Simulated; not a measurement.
# SiIr3Ru: what a guessed cell relaxes into, part 2 of 3

The task: take a trial cell of SiIr3Ru to zero force and stress.

DFT PBE, scalar-relativistic, plane waves, PAW. Earlier steps stand in the parts before.

## 3. Rough relaxation on the coarse mesh

Changes to input.yaml since step 2:

```diff
@@ -24 +24,6 @@
   eigenvalues: true
+relax:
+  adjacent_minimum: "off"
+  f_tol: 0.04
+  max_steps: 70
+  cell: { stress_tol: 0.4 }
```

Started as:

```sh
dft run input.yaml --threads 1 --pin off --max-ram 2560MiB --backend cpu --events-out ev --progress --plain --runs-dir out
```

Standard output:

```text
Warning: RAYON_NUM_THREADS=1 ignored (pool sized by the plan → 1); use --threads N
Engine: dft, aarch64-unknown-linux-gnu
Pseudopotentials: kind: paw
Pseudopotential: Si, paw, valence charge 4, recommended cutoff 420 eV (normal), Si.paw
Pseudopotential: Ru, paw, valence charge 16, recommended cutoff 420 eV (normal), Ru.paw
Pseudopotential: Ir, paw, valence charge 17, recommended cutoff 420 eV (normal), Ir.paw
Functional definition: PBE
  parameter kappa = 0.804
  parameter beta = 0.06672455060314922
  exchange = pbe_x(kappa = kappa, mu = beta*pi^2/3)
  correlation = pbe_c(beta = beta)
Crystal: 5 atoms, lattice volume = 53.110 Å³
Basis set: ecut = 420 eV, 1029 PW (Γ), exchange–correlation on 50×50×54 points (8 copies of the dense FFT grid, shifted against one another)
Bands: 43, of which v1, the nominal top of the filled ones, is band 36 counted from 1 (35 counted from 0)
Symmetry: 8 space group operations
Space group: P4mm (ITA 99), of the structure as read, at distance tolerance 3.8e-5 Å
k-points: 40 of 216 (time reversal used)
Non-local potential: Si, projectors of the file, l = 0: 2, l = 1: 2, l = 2: 2
Non-local potential: Ru, projectors of the file, l = 0: 3, l = 1: 2, l = 2: 2, l = 3: 1
Non-local potential: Ir, projectors of the file, l = 0: 3, l = 1: 2, l = 2: 2, l = 3: 1
PAW form: soft (Blöchl's): semilocal exchange-correlation on the pseudo side does not see the compensation charge
PAW one-centre angular grid: Si, 110 points (default); XC on 64 Gauss nodes
PAW one-centre angular grid: Ru, 590 points (default); XC on 64 Gauss nodes
PAW one-centre angular grid: Ir, 590 points (default); XC on 64 Gauss nodes
Initial density: superposition of atomic densities (neutral atoms: chi_scale 0, normalization atom), corrected by the library's trained network
Initial wavefunctions: pseudopotential atomic-orbital guess
Functional: x = pbe(κ = 0.804, μ = 0.2195149727645171), c = pbe(β = 0.06672455060314922)
SCF iter   1: F=—  HF=-42277.859494 eV  |F-HF|=—  |Δ(HF+E_count)|=         —  Δρ=5.49e-2  dr2=2.03e0  ethr=1.77e-3  ⟨swp⟩=7.3  Hψ=7551  notcnv=0  defer=4
preconditioner: auto → Kerker (q_TF=auto, 2.864 Å⁻¹)  [metal: Δε(μ)=0.010 eV  Ē_g=9.555 eV  σ=0.100 eV  W_gap=0.06  n_scr=18 (ndim 8)  ℏωp=31.8 eV  f_vac=0.000  D(μ)=4.66/eV (n_scr^D=56)]
SCF iter   2: F=—  HF=-42277.666219 eV  |F-HF|=—  |Δ(HF+E_count)|=   1.93e-1  Δρ=2.73e-2  dr2=4.90e-1  ethr=1.77e-3  ⟨swp⟩=2.0  Hψ=2242  notcnv=0  defer=80
SCF iter   3: F=—  HF=-42277.594578 eV  |F-HF|=—  |Δ(HF+E_count)|=   7.16e-2  Δρ=4.63e-3  dr2=1.04e-2  ethr=6.91e-4  ⟨swp⟩=2.1  Hψ=2588  notcnv=0  defer=80
SCF iter   4: F=—  HF=-42277.592982 eV  |F-HF|=—  |Δ(HF+E_count)|=   1.60e-3  Δρ=8.18e-4  dr2=5.04e-4  ethr=1.46e-5  ⟨swp⟩=2.2  Hψ=2546  notcnv=0  defer=80
SCF iter   5: F=—  HF=-42277.592932 eV  |F-HF|=—  |Δ(HF+E_count)|=   5.03e-5  Δρ=2.16e-4  dr2=2.61e-5  ethr=7.10e-7  ⟨swp⟩=2.3  Hψ=2539  notcnv=0  defer=80
SCF iter   6: F=—  HF=-42277.593020 eV  |F-HF|=—  |Δ(HF+E_count)|=   8.77e-5  Δρ=4.42e-5  dr2=5.66e-7  ethr=3.68e-8  ⟨swp⟩=2.1  Hψ=2646  notcnv=0  defer=80
SCF iter   7: F=-42277.593020 eV  HF=-42277.593020 eV  |F-HF|=1.16e-8  |Δ(HF+E_count)|=   6.66e-9  Δρ=9.38e-6  dr2=3.97e-8  ethr=1.41e-10  ⟨swp⟩=10.8  Hψ=7847  notcnv=0
SCF 1 converged in 7 iterations: F = -42277.593020 eV  dr2 = 3.97e-8
relax step   1: F+E_penalty+E_count = -42277.59301958 eV  Δ(F+E_penalty+E_count) = +0.000e0 eV  max|allowed force component| = 1.266e2 eV/Å  Δτ_max = 0.0000 Å  P = +358.941 GPa  Ω = 53.110 Å³  (7 SCF iters, dr2 threshold 1.00e-7 eV, accepted)
Crystal: 5 atoms, lattice volume = 57.427 Å³
Basis set: ecut = 420 eV, 1117 PW (Γ), exchange–correlation on 50×50×54 points (8 copies of the dense FFT grid, shifted against one another)
Initial density: handed on by an earlier stage of this run
Initial wavefunctions: those handed on with the density
SCF iter   1: F=—  HF=-42306.411244 eV  |F-HF|=—  |Δ(HF+E_count)|=         —  Δρ=1.03e-1  dr2=1.10e1  ethr=3.10e-3  ⟨swp⟩=6.8  Hψ=6607  notcnv=0  defer=1
preconditioner: auto → Kerker (q_TF=auto, 2.826 Å⁻¹)  [metal: Δε(μ)=0.052 eV  Ē_g=8.889 eV  σ=0.100 eV  W_gap=0.28  n_scr=26 (ndim 8)  ℏωp=30.6 eV  f_vac=0.000  D(μ)=5.65/eV (n_scr^D=80)]
SCF iter   2: F=—  HF=-42305.420047 eV  |F-HF|=—  |Δ(HF+E_count)|=   9.91e-1  Δρ=5.48e-2  dr2=3.31e0  ethr=3.10e-3  ⟨swp⟩=2.0  Hψ=2310  notcnv=0  defer=70
SCF iter   3: F=—  HF=-42304.927464 eV  |F-HF|=—  |Δ(HF+E_count)|=   4.93e-1  Δρ=9.12e-3  dr2=7.68e-2  ethr=3.10e-3  ⟨swp⟩=2.0  Hψ=2614  notcnv=0  defer=70
SCF iter   4: F=—  HF=-42304.909365 eV  |F-HF|=—  |Δ(HF+E_count)|=   1.81e-2  Δρ=2.25e-3  dr2=3.79e-3  ethr=1.08e-4  ⟨swp⟩=2.6  Hψ=2901  notcnv=0  defer=71
SCF iter   5: F=—  HF=-42304.908839 eV  |F-HF|=—  |Δ(HF+E_count)|=   5.26e-4  Δρ=6.74e-4  dr2=3.36e-4  ethr=5.34e-6  ⟨swp⟩=2.3  Hψ=2533  notcnv=0  defer=71
SCF iter   6: F=—  HF=-42304.908888 eV  |F-HF|=—  |Δ(HF+E_count)|=   4.87e-5  Δρ=1.45e-4  dr2=2.07e-5  ethr=4.74e-7  ⟨swp⟩=2.1  Hψ=2381  notcnv=0  defer=71
SCF iter   7: F=—  HF=-42304.908882 eV  |F-HF|=—  |Δ(HF+E_count)|=   5.08e-6  Δρ=4.21e-5  dr2=1.53e-6  ethr=2.92e-8  ⟨swp⟩=2.0  Hψ=2375  notcnv=0  defer=71
SCF iter   8: F=-42304.908882 eV  HF=-42304.908882 eV  |F-HF|=1.18e-8  |Δ(HF+E_count)|=   3.39e-7  Δρ=9.12e-6  dr2=4.02e-8  ethr=7.04e-10  ⟨swp⟩=11.5  Hψ=7294  notcnv=0
SCF 2 converged in 8 iterations: F = -42304.908882 eV  dr2 = 4.02e-8
relax step   2: F+E_penalty+E_count = -42304.90888211 eV  Δ(F+E_penalty+E_count) = -2.732e1 eV  max|allowed force component| = 1.209e1 eV/Å  Δτ_max = 0.1923 Å  P = +193.598 GPa  Ω = 57.427 Å³  energy of the carried Pulay correction = -5.283e-3 eV  (8 SCF iters, dr2 threshold 5.00e-7 eV, accepted)
Crystal: 5 atoms, lattice volume = 65.776 Å³
Basis set: ecut = 420 eV, 1301 PW (Γ), exchange–correlation on 50×50×54 points (8 copies of the dense FFT grid, shifted against one another)
SCF iter   1: F=—  HF=-42312.867378 eV  |F-HF|=—  |Δ(HF+E_count)|=         —  Δρ=3.99e-2  dr2=2.23e0  ethr=3.10e-3  ⟨swp⟩=6.2  Hψ=6244  notcnv=0
preconditioner: auto → Kerker (q_TF=auto, 2.763 Å⁻¹)  [metal: Δε(μ)=0.019 eV  Ē_g=7.527 eV  σ=0.100 eV  W_gap=0.11  n_scr=26 (ndim 8)  ℏωp=28.6 eV  f_vac=0.000  D(μ)=7.70/eV (n_scr^D=94)]
SCF iter   2: F=—  HF=-42312.734147 eV  |F-HF|=—  |Δ(HF+E_count)|=   1.33e-1  Δρ=2.03e-2  dr2=6.31e-1  ethr=3.10e-3  ⟨swp⟩=1.0  Hψ=2040  notcnv=0  defer=1
SCF iter   3: F=—  HF=-42312.668195 eV  |F-HF|=—  |Δ(HF+E_count)|=   6.60e-2  Δρ=3.42e-3  dr2=1.91e-2  ethr=8.89e-4  ⟨swp⟩=2.0  Hψ=1806  notcnv=0  defer=14
SCF iter   4: F=—  HF=-42312.664676 eV  |F-HF|=—  |Δ(HF+E_count)|=   3.52e-3  Δρ=7.47e-4  dr2=4.75e-4  ethr=2.69e-5  ⟨swp⟩=2.0  Hψ=2261  notcnv=0  defer=16
SCF iter   5: F=—  HF=-42312.665043 eV  |F-HF|=—  |Δ(HF+E_count)|=   3.67e-4  Δρ=2.37e-4  dr2=3.34e-5  ethr=6.69e-7  ⟨swp⟩=2.0  Hψ=2630  notcnv=0  defer=32
SCF iter   6: F=—  HF=-42312.665039 eV  |F-HF|=—  |Δ(HF+E_count)|=   3.81e-6  Δρ=5.94e-5  dr2=2.38e-6  ethr=4.71e-8  ⟨swp⟩=2.4  Hψ=2516  notcnv=0  defer=34
SCF iter   7: F=-42312.665038 eV  HF=-42312.665038 eV  |F-HF|=9.02e-8  |Δ(HF+E_count)|=   2.66e-7  Δρ=1.57e-5  dr2=2.01e-7  ethr=7.04e-10  ⟨swp⟩=9.3  Hψ=7258  notcnv=0
SCF 3 converged in 7 iterations: F = -42312.665038 eV  dr2 = 2.01e-7
relax step   3: F+E_penalty+E_count = -42312.66503841 eV  Δ(F+E_penalty+E_count) = -7.756e0 eV  max|allowed force component| = 8.900e0 eV/Å  Δτ_max = 0.0820 Å  P = +82.349 GPa  Ω = 65.776 Å³  energy of the carried Pulay correction = -1.441e-2 eV  (7 SCF iters, dr2 threshold 5.00e-7 eV, accepted)
[... from here on, the SCF cycles and remarks between the steps are left out ...]
relax step   4: F+E_penalty+E_count = -42315.34396942 eV  Δ(F+E_penalty+E_count) = -2.679e0 eV  max|allowed force component| = 5.737e0 eV/Å  Δτ_max = 0.0258 Å  P = +40.727 GPa  Ω = 71.173 Å³  energy of the carried Pulay correction = -1.967e-2 eV  (7 SCF iters, dr2 threshold 5.00e-7 eV, accepted)
relax step   5: F+E_penalty+E_count = -42316.58577324 eV  Δ(F+E_penalty+E_count) = -1.242e0 eV  max|allowed force component| = 3.080e0 eV/Å  Δτ_max = 0.0127 Å  P = +15.363 GPa  Ω = 75.576 Å³  energy of the carried Pulay correction = -2.365e-2 eV  (6 SCF iters, dr2 threshold 5.00e-7 eV, accepted)
relax step   6: F+E_penalty+E_count = -42317.15106126 eV  Δ(F+E_penalty+E_count) = -5.653e-1 eV  max|allowed force component| = 1.542e0 eV/Å  Δτ_max = 0.0452 Å  P = +7.056 GPa  Ω = 76.545 Å³  energy of the carried Pulay correction = -2.449e-2 eV  (6 SCF iters, dr2 threshold 5.00e-7 eV, accepted)
relax step   7: F+E_penalty+E_count = -42317.40238539 eV  Δ(F+E_penalty+E_count) = -2.513e-1 eV  max|allowed force component| = 7.772e-1 eV/Å  Δτ_max = 0.0497 Å  P = +0.420 GPa  Ω = 77.028 Å³  energy of the carried Pulay correction = -2.490e-2 eV  (6 SCF iters, dr2 threshold 5.00e-7 eV, accepted)
relax step   8: F+E_penalty+E_count = -42317.48736756 eV  Δ(F+E_penalty+E_count) = -8.498e-2 eV  max|allowed force component| = 4.111e-1 eV/Å  Δτ_max = 0.0901 Å  P = -0.935 GPa  Ω = 77.741 Å³  energy of the carried Pulay correction = -2.550e-2 eV  (7 SCF iters, dr2 threshold 5.00e-7 eV, accepted)
relax step   9: F+E_penalty+E_count = -42317.49236454 eV  Δ(F+E_penalty+E_count) = -4.997e-3 eV  max|allowed force component| = 4.735e-1 eV/Å  Δτ_max = 0.0681 Å  P = +0.528 GPa  Ω = 78.217 Å³  energy of the carried Pulay correction = -2.590e-2 eV  (6 SCF iters, dr2 threshold 5.00e-7 eV, accepted)
relax step  10: F+E_penalty+E_count = -42317.50428098 eV  Δ(F+E_penalty+E_count) = -1.192e-2 eV  max|allowed force component| = 2.565e-2 eV/Å  Δτ_max = 0.0339 Å  P = +0.001 GPa  Ω = 78.004 Å³  energy of the carried Pulay correction = -2.573e-2 eV  (6 SCF iters, dr2 threshold 5.00e-7 eV, accepted)
relax step  11: F+E_penalty+E_count = -42318.42140361 eV  Δ(F+E_penalty+E_count) = -9.171e-1 eV  max|allowed force component| = 1.010e-1 eV/Å  Δτ_max = 0.0000 Å  P = +14.277 GPa  Ω = 78.004 Å³  stress off target by 3.41e1 GPa  SCF on the basis re-selected at this cell (its energy is not comparable with the rows above)  (7 SCF iters)
relax step  12: F+E_penalty+E_count = -42318.96606472 eV  Δ(F+E_penalty+E_count) = -5.447e-1 eV  max|allowed force component| = 3.901e-1 eV/Å  Δτ_max = 0.0413 Å  P = +7.708 GPa  Ω = 80.037 Å³  energy of the carried Pulay correction = -8.686e-4 eV  (6 SCF iters, dr2 threshold 5.00e-7 eV, accepted)
relax step  13: F+E_penalty+E_count = -42319.37511603 eV  Δ(F+E_penalty+E_count) = -4.091e-1 eV  max|allowed force component| = 1.695e-1 eV/Å  Δτ_max = 0.0455 Å  P = +6.076 GPa  Ω = 81.020 Å³  energy of the carried Pulay correction = -1.313e-3 eV  (6 SCF iters, dr2 threshold 5.00e-7 eV, accepted)
relax step  14: F+E_penalty+E_count = -42319.64432915 eV  Δ(F+E_penalty+E_count) = -2.692e-1 eV  max|allowed force component| = 1.913e-1 eV/Å  Δτ_max = 0.0203 Å  P = +2.284 GPa  Ω = 82.214 Å³  energy of the carried Pulay correction = -1.983e-3 eV  (6 SCF iters, dr2 threshold 5.00e-7 eV, accepted)
relax step  15: F+E_penalty+E_count = -42319.76741937 eV  Δ(F+E_penalty+E_count) = -1.231e-1 eV  max|allowed force component| = 3.663e-1 eV/Å  Δτ_max = 0.0420 Å  P = +2.265 GPa  Ω = 82.656 Å³  energy of the carried Pulay correction = -2.168e-3 eV  (6 SCF iters, dr2 threshold 5.00e-7 eV, accepted)
relax step  16: F+E_penalty+E_count = -42319.77918542 eV  Δ(F+E_penalty+E_count) = -1.177e-2 eV  max|allowed force component| = 6.088e-2 eV/Å  Δτ_max = 0.0020 Å  P = -0.376 GPa  Ω = 83.439 Å³  energy of the carried Pulay correction = -2.750e-3 eV  (6 SCF iters, dr2 threshold 5.00e-7 eV, accepted)
relax step  17: F+E_penalty+E_count = -42319.77981837 eV  Δ(F+E_penalty+E_count) = -6.329e-4 eV  max|allowed force component| = 5.984e-2 eV/Å  Δτ_max = 0.0035 Å  P = +0.077 GPa  Ω = 83.263 Å³  energy of the carried Pulay correction = -2.608e-3 eV  (5 SCF iters, dr2 threshold 5.00e-7 eV, accepted)
relax step  18: F+E_penalty+E_count = -42319.77990954 eV  Δ(F+E_penalty+E_count) = -9.117e-5 eV  max|allowed force component| = 6.453e-3 eV/Å  Δτ_max = 0.0015 Å  P = +0.007 GPa  Ω = 83.262 Å³  energy of the carried Pulay correction = -2.608e-3 eV  (4 SCF iters, dr2 threshold 2.24e-7 eV, accepted)
relax step  19: F+E_penalty+E_count = -42319.81649717 eV  Δ(F+E_penalty+E_count) = -3.659e-2 eV  max|allowed force component| = 1.308e-2 eV/Å  Δτ_max = 0.0000 Å  P = +0.806 GPa  Ω = 83.262 Å³  stress off target by 2.24e0 GPa  SCF on the basis re-selected at this cell (its energy is not comparable with the rows above)  (6 SCF iters)
relax step  20: F+E_penalty+E_count = -42319.82149586 eV  Δ(F+E_penalty+E_count) = -4.999e-3 eV  max|allowed force component| = 3.507e-2 eV/Å  Δτ_max = 0.0078 Å  P = -0.134 GPa  Ω = 83.734 Å³  energy of the carried Pulay correction = -1.710e-4 eV  (5 SCF iters, dr2 threshold 5.00e-7 eV, accepted)
iter 1 solved again at ethr=2.41e-7 eV; its pass at ethr=3.10e-3 eV (dr2=1.71e-4 eV) is discarded
SCF iter   1: F=—  HF=-42319.821573 eV  |F-HF|=—  |Δ(HF+E_count)|=         —  Δρ=1.05e-4  dr2=6.92e-7  ethr=2.41e-7  ⟨swp⟩=4.1  Hψ=11108  notcnv=0
preconditioner: auto → LDOS  [metal: Δε(μ)=0.015 eV  Ē_g=6.125 eV  σ=0.100 eV  W_gap=0.09  n_scr=28 (ndim 8)  ℏωp=25.3 eV  f_vac=0.013  D(μ)=4.28/eV (n_scr^D=36)  β→1.0]
SCF iter   2: F=—  HF=-42319.821648 eV  |F-HF|=—  |Δ(HF+E_count)|=   7.44e-5  Δρ=1.25e-5  dr2=2.89e-7  ethr=9.75e-10  ⟨swp⟩=2.0  Hψ=2890  notcnv=0
SCF iter   3: F=—  HF=-42319.821648 eV  |F-HF|=—  |Δ(HF+E_count)|=   3.97e-8  Δρ=8.48e-6  dr2=1.79e-7  ethr=4.07e-10  ⟨swp⟩=2.0  Hψ=2742  notcnv=0
SCF iter   4: F=—  HF=-42319.821648 eV  |F-HF|=—  |Δ(HF+E_count)|=   6.18e-9  Δρ=4.06e-6  dr2=2.73e-8  ethr=2.52e-10  ⟨swp⟩=2.3  Hψ=2409  notcnv=0
SCF iter   5: F=-42319.821648 eV  HF=-42319.821648 eV  |F-HF|=1.48e-9  |Δ(HF+E_count)|=   8.62e-9  Δρ=8.85e-7  dr2=1.97e-9  ethr=4.51e-12  ⟨swp⟩=4.4  Hψ=7138  notcnv=0
SCF 21 converged in 5 iterations: F = -42319.821648 eV  dr2 = 1.97e-9
relax step  21: F+E_penalty+E_count = -42319.82164788 eV  Δ(F+E_penalty+E_count) = -1.520e-4 eV  max|allowed force component| = 3.507e-2 eV/Å  Δτ_max = 0.0000 Å  P = -0.140 GPa  Ω = 83.734 Å³  stress off target by 2.26e-1 GPa  SCF on the basis re-selected at this cell (its energy is not comparable with the rows above)  (5 SCF iters)
basis re-selected at this cell: Δ(F+E_penalty+E_count) = -1.520e-4 eV, ΔP = -0.006 GPa vs the last step (what re-selecting the basis moved, of the pressure what is left beyond the Pulay correction that the steps carried, after the strain that the cell walked since its last selection, with what the two solves' SCF thresholds leave and, on support functions, any second-order correction that the steps lacked; it is no measure of the basis error at this ecutwfc). This SCF's stress stands 2.26e-1 GPa from its target on what of the cell is left free (relax.cell.stress_tol is 4.00e-1 GPa) and its largest allowed force component is 3.51e-2 eV/Å (relax.f_tol is 4.00e-2 eV/Å): within both
SCF converged after 5 iterations
Free energy (F): -42319.821648 eV
Harris-Foulkes:  -42319.821648 eV  (|F-HF|=1.48e-9)
Internal energy: -42319.800272 eV  (E = F + TS)
E sigma→0 (E₀):  -42319.810960 eV
Entropy (-TS):   -0.021376 eV (-4.275 meV/atom)
Fermi energy:    17.635427 eV
--- Per-component energies (eV) ---
  E_band       = -734.316356
  E_kinetic    = 2422.564137
  E_local      = -8073.157952  (includes V_loc(G=0)·N_el)
  E_nonlocal   = 588.422487
  E_hartree    = 3216.525480
  E_xc         = -1048.085107
  E_vxc        = -1184.087012  (∫ρ·V_xc dr)
  E_paw        = -31644.480680  (= ΣΔE_a)
  E_vpaw       = -921.111431  (= ΣTr[D̂ρ^β])
  E_aug_tail   = 0.000002  (compensation charges beyond the density's cutoff)
  E_ewald      = -7781.588640
  E_smearing   = -0.021376  (= −TS)
  E_closure    = 0.000000  (closes the sum)
  Σ components = -42319.821648   (vs F -42319.821648, Δ=0.00e0)
--- Forces (eV/Å), atoms counted from 1 ---
  atom   1  Si    -0.00000000    -0.00000000     0.01716146
  atom   2  Ru     0.00000000    -0.00000000     0.01103262
  atom   3  Ir    -0.00000000     0.00000000     0.00343685
  atom   4  Ir     0.00000000    -0.00000000     0.00343685
  atom   5  Ir     0.00000000     0.00000000    -0.03507310
  max |Σ_I F_I| component: 5.32e-6 eV/Å
--- Stress (GPa, compression-positive) ---
       -0.226377      -0.000000       0.000000
       -0.000000      -0.226377      -0.000000
        0.000000      -0.000000       0.032514
  P = ⅓ Tr σ = -0.1401 GPa (-1.401 kbar)
--- Band table (eV; the first three rows and the last of 40) ---
  k-point 0: bands = ["-74.7931", "-74.7415", "-74.5183", "-55.2498", "-31.9538", "-31.9538", "-31.7147", "-31.5177", "-31.5177", "-31.5105", "-31.3984", "-31.3538", "-31.3538", "-25.2676", "-25.2676", "-25.1746", "6.9000", "10.7302", "11.1137", "11.3809", "11.7542", "11.7883", "11.7883", "12.1280", "13.5619", "14.5689", "15.1947", "15.1947", "15.9248", "15.9248", "16.9273", "17.1887", "17.3942", "17.7329", "18.2468", "18.2468", "18.6971", "19.0579", "19.0579", "19.6113", "19.8429", "23.4430", "24.0729"]
  k-point 1: bands = ["-74.7931", "-74.7415", "-74.5183", "-55.2498", "-31.9538", "-31.9538", "-31.7143", "-31.5178", "-31.5178", "-31.5105", "-31.3989", "-31.3539", "-31.3539", "-25.2676", "-25.2676", "-25.1747", "7.0149", "10.6350", "11.0738", "11.3852", "11.7143", "11.7771", "11.8399", "11.8399", "13.5537", "14.9725", "15.1750", "15.1750", "15.6668", "15.6668", "17.0917", "17.1983", "17.3969", "17.6844", "18.2151", "18.2151", "18.6972", "19.5505", "19.5505", "19.6113", "19.8432", "23.6019", "24.1290"]
  k-point 2: bands = ["-74.7931", "-74.7415", "-74.5183", "-55.2498", "-31.9538", "-31.9538", "-31.7134", "-31.5178", "-31.5178", "-31.5105", "-31.3998", "-31.3539", "-31.3539", "-25.2676", "-25.2676", "-25.1747", "7.2982", "10.1390", "11.0349", "11.3938", "11.4045", "11.8241", "11.9545", "11.9545", "13.5373", "14.9928", "14.9928", "15.3265", "15.3961", "15.3961", "16.9059", "17.3451", "17.4001", "18.1573", "18.1573", "18.3001", "18.6970", "19.6113", "19.8439", "20.6098", "20.6098", "23.6900", "24.1161"]
  k-point 39: bands = ["-74.7665", "-74.7665", "-74.5193", "-55.2492", "-32.0958", "-31.9239", "-31.6335", "-31.6335", "-31.5287", "-31.4487", "-31.4184", "-31.3186", "-31.3186", "-25.2716", "-25.2716", "-25.1695", "9.1773", "10.7240", "10.7240", "11.9149", "12.3722", "13.2691", "13.6322", "13.6322", "14.3078", "14.7477", "14.7477", "15.1187", "15.2430", "15.3829", "15.9092", "15.9092", "16.2189", "16.6338", "16.6338", "17.6508", "18.0262", "18.0262", "18.2560", "18.8636", "20.7367", "21.1193", "21.1193"]
--- Relaxed structure (18 steps of the walk, 18 accepted, 3 SCFs on fresh bases) ---
  F+E_penalty+E_count = -42319.82164788 eV   max|allowed force component| = 3.507e-2 eV/Å   (the final SCF, on the basis selected at the relaxed cell)
  cell:  # Å, volume = 83.7345 Å³
    - [3.804630979174946, -2.298151646918679e-33, 3.7913517404244356e-33]
    - [-2.298151646918679e-33, 3.804630979174946, 0.0]
    - [3.855877465620645e-33, 0.0, 5.7846780757953535]
  atoms:
    - { symbol: Si, position: [4.076991203935724e-34, 0.0, 0.5115909621235134] }
    - { symbol: Ru, position: [0.5, 0.5, 0.09885906063000031] }
    - { symbol: Ir, position: [0.5, -4.276423536147513e-50, 0.7856496328125114] }
    - { symbol: Ir, position: [8.58551228253763e-34, 0.5, 0.7856496328125114] }
    - { symbol: Ir, position: [2.930538701091238e-35, -1.6472184286297693e-83, 0.11463010162146339] }
```

It took 4.6 min on 1 thread of Arm Neoverse V2, shared host; peak memory 0.4 GiB.

Relaxation path:

| step | energy from step 1 (eV/cell) | largest force component (eV/Å) | pressure (GPa) | volume (Å³) |
| --- | --- | --- | --- | --- |
| 1 | 0.0000 | 126.6405 | 358.94 | 53.11 |
| 2 | -27.3159 | 12.0905 | 193.60 | 57.43 |
| 3 | -35.0720 | 8.8997 | 82.35 | 65.78 |
| 4 | -37.7509 | 5.7367 | 40.73 | 71.17 |
| 5 | -38.9928 | 3.0800 | 15.36 | 75.58 |
| 6 | -39.5580 | 1.5420 | 7.06 | 76.54 |
| 7 | -39.8094 | 0.7772 | 0.42 | 77.03 |
| 8 | -39.8943 | 0.4111 | -0.93 | 77.74 |
| 9 | -39.8993 | 0.4735 | 0.53 | 78.22 |
| 10 | -39.9113 | 0.0256 | 0.00 | 78.00 |
| 11 | -40.8284 | 0.1010 | 14.28 | 78.00 |
| 12 | -41.3730 | 0.3901 | 7.71 | 80.04 |
| 13 | -41.7821 | 0.1695 | 6.08 | 81.02 |
| 14 | -42.0513 | 0.1913 | 2.28 | 82.21 |
| 15 | -42.1744 | 0.3663 | 2.26 | 82.66 |
| 16 | -42.1862 | 0.0609 | -0.38 | 83.44 |
| 17 | -42.1868 | 0.0598 | 0.08 | 83.26 |
| 18 | -42.1869 | 0.0065 | 0.01 | 83.26 |
| 19 | -42.2235 | 0.0131 | 0.81 | 83.26 |
| 20 | -42.2285 | 0.0351 | -0.13 | 83.73 |
| 21 | -42.2286 | 0.0351 | -0.14 | 83.73 |

Step 1 is the start. Steps 11, 19, 21 each repeat the geometry before them on a plane-wave basis chosen anew, so the energy can jump there without any move.

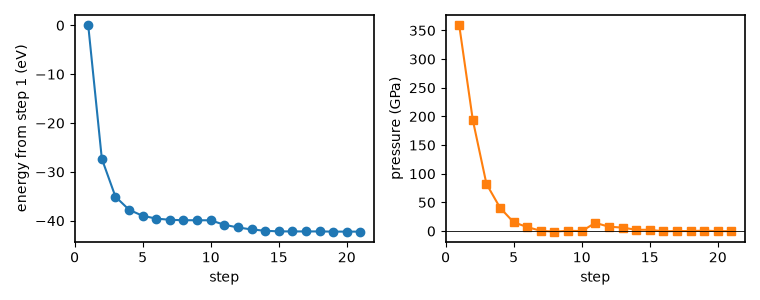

Energy and pressure along the relaxation.

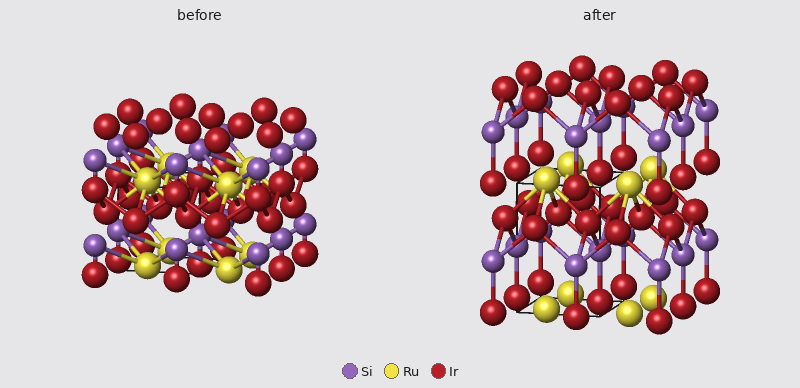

The structure before (left) and after (right) the relaxation, drawn at the same scale.

|  | before | after | change |
| --- | --- | --- | --- |
| a (Å) | 3.738 | 3.805 | +1.8 % |
| b (Å) | 3.738 | 3.805 | +1.8 % |
| c (Å) | 3.801 | 5.785 | +52.2 % |
| volume (Å³/atom) | 10.62 | 16.75 | +57.7 % |
| shortest distance (Å) | 1.322 | 2.296 | +73.7 % |
| space group (0.01 Å) | P4mm | P4mm | same |

The run keeps the 8 symmetry operations of the start, so it could not have lowered the symmetry.

[end of part 2 of 3]
